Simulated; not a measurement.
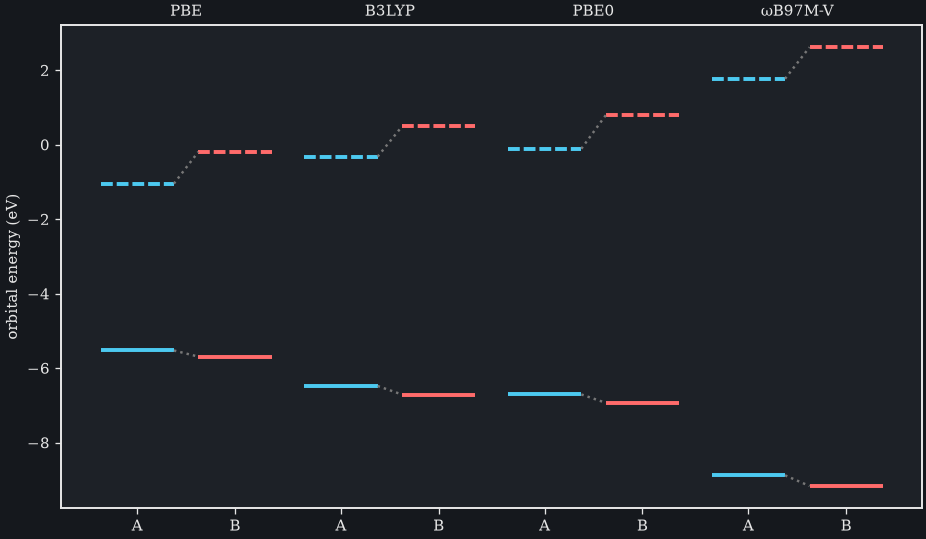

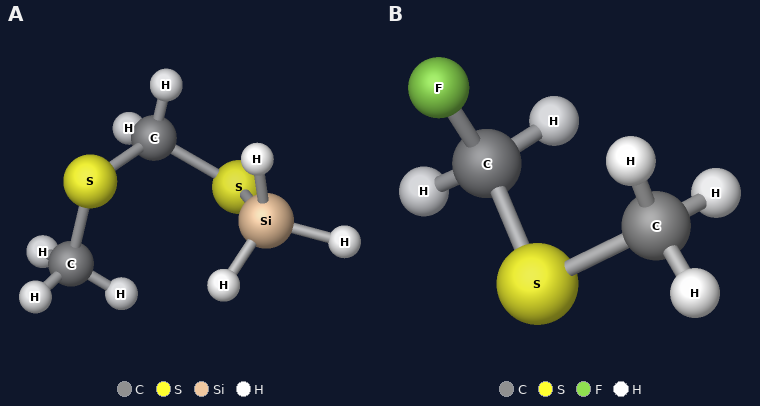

One change: A, C₂H₈S₂Si (SMILES CSCS[SiH3]), becomes B, C₂H₅FS (SMILES CSCF). SiH₃S (bound through S) on C is replaced by F. HOMO (solid) and LUMO (dashed) computed in def2-TZVPP at PBE0-D4/def2-TZVP geometries, both minima by their frequencies, gas phase. Empty levels above zero depend strongly on the basis.

Q: What does the change do to HOMO and LUMO?

A: PBE: the HOMO falls by 0.16 eV, the LUMO rises by 0.85 eV, and the separation goes from 4.48 to 5.50 eV. B3LYP: the HOMO falls by 0.23 eV, the LUMO rises by 0.81 eV, and the separation goes from 6.16 to 7.20 eV. PBE0: the HOMO falls by 0.23 eV, the LUMO rises by 0.90 eV, and the separation goes from 6.60 to 7.73 eV. ωB97M-V: the HOMO falls by 0.29 eV, the LUMO rises by 0.85 eV, and the separation goes from 10.65 to 11.78 eV.

Q: Do the functionals agree on the effect?

A: They agree on the direction for both levels; the HOMO shift lies between −0.29 and −0.16 eV and the LUMO shift between 0.81 and 0.90 eV, while the separations themselves differ by up to 6.3 eV between functionals.

Caveats: one conformer of each flexible molecule.
